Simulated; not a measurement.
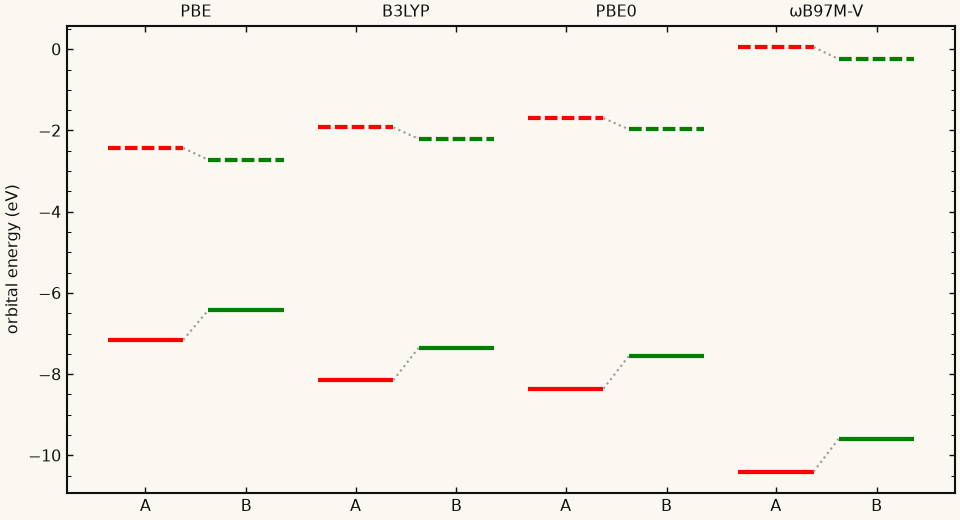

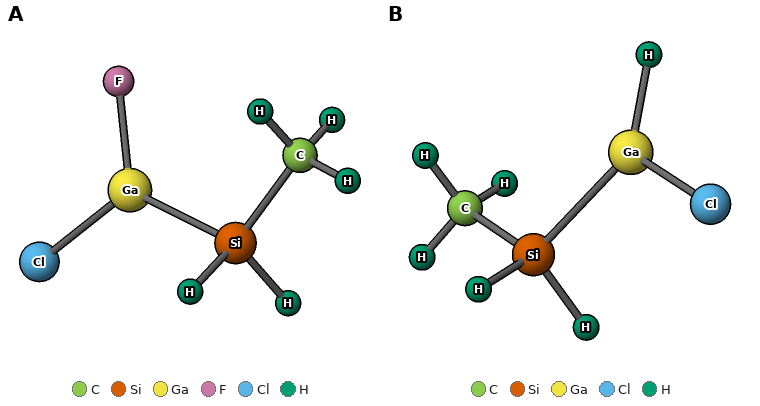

One change: A, CH₅ClFGaSi (SMILES C[SiH2][Ga]([F])[Cl]), becomes B, CH₆ClGaSi (SMILES C[SiH2][GaH][Cl]). F on Ga is replaced by H. HOMO (solid) and LUMO (dashed) computed in def2-TZVPP at PBE0-D4/def2-TZVP geometries, both minima by their frequencies, gas phase. Empty levels above zero depend strongly on the basis.

**What does the change do to HOMO and LUMO?**

PBE: the HOMO rises by 0.74 eV, the LUMO falls by 0.29 eV, and the separation goes from 4.72 to 3.70 eV. B3LYP: the HOMO rises by 0.79 eV, the LUMO falls by 0.28 eV, and the separation goes from 6.22 to 5.15 eV. PBE0: the HOMO rises by 0.80 eV, the LUMO falls by 0.28 eV, and the separation goes from 6.66 to 5.58 eV. ωB97M-V: the HOMO rises by 0.81 eV, the LUMO falls by 0.30 eV, and the separation goes from 10.45 to 9.34 eV.

**Do the functionals agree on the effect?**

They agree on the direction for both levels; the HOMO shift lies between 0.74 and 0.81 eV and the LUMO shift between −0.30 and −0.28 eV, while the separations themselves differ by up to 5.7 eV between functionals.

Caveats: one conformer of each flexible molecule.
